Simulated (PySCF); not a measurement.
| atom | x (Å) | y (Å) | z (Å) |
| --- | --- | --- | --- |
| O | 0.9788 | 0.0393 | 2.2969 |
| P | 1.1207 | -0.1816 | 0.8565 |
| O | 2.5504 | -0.7123 | 0.3987 |
| O | 0.8687 | 1.0929 | -0.1028 |
| Si | -0.6676 | 1.6369 | -0.5390 |
| O | -1.5792 | 0.2482 | -0.5841 |
| B | -1.1809 | -1.0188 | -0.2732 |
| O | -2.0205 | -2.0503 | -0.4808 |
| O | 0.0953 | -1.2738 | 0.2274 |
| H | 2.6535 | -0.7737 | -0.5590 |
| H | -0.5519 | 2.2366 | -1.8873 |
| H | -1.2123 | 2.5698 | 0.4723 |
| H | -1.6392 | -2.8858 | -0.1924 |

Geometry: PBE0-D3(BJ)/def2-SVP.

All numbers below come from PBE0/pcSseg-1, SCF density, gas phase, non-relativistic (PySCF).

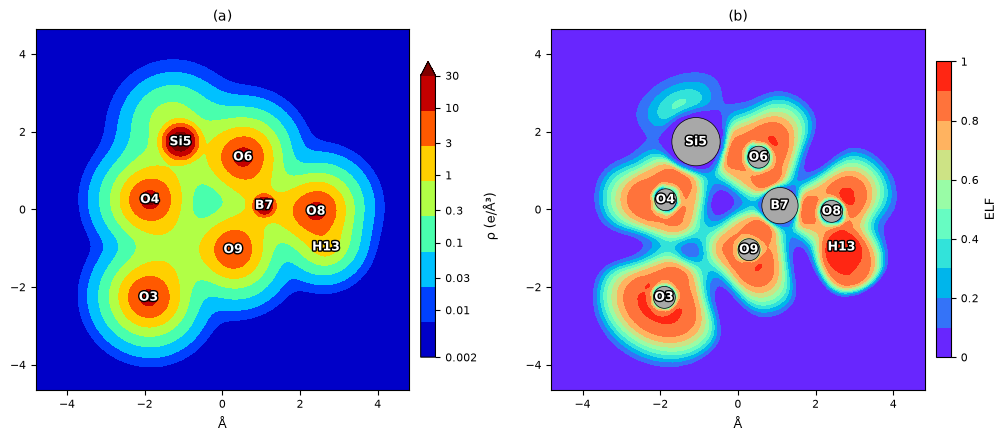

BH₄O₆PSi (SMILES O=P1(O)O[SiH2]OB(O)O1). (a) total electron density; (b) electron localisation function on the plane of atoms O4, Si5 and O6. Grey discs cover the atomic cores in the ELF map.

> Interpret the plot.

- The plane passes through O, Si, B and H nuclei.
- B–O (1.35 Å): ρ at the midpoint is about 2.2 e/Å³; the ELF peaks at about 0.90 between the atoms: a polar covalent bond.
- Si–O (1.66 Å): ρ is about 1.1 e/Å³ halfway; the ELF peaks at about 0.85 between the atoms; a polar covalent bond.
- O–H (0.96 Å): the density is about 3.7 e/Å³ at the midpoint; the ELF climbs to about 1 towards the hydrogen, as it does in any bond to H (an ordinary covalent bond to hydrogen).
- B–O (1.39 Å): the density is about 1.9 e/Å³ at the midpoint; the ELF peaks at about 0.90 between the atoms; a shared but strongly polarised pair.
- The ELF also peaks beside O3, O9, O4, O8 and O6, away from the bonds: lone-pair regions.

Timing: the PBE0/pcSseg-1 NMR shielding run behind this (13 atoms in its input) took 56 s of wall time on one thread of Arm Neoverse V1, with a peak memory of 0.95 GiB. The host was shared, so the time is rough.
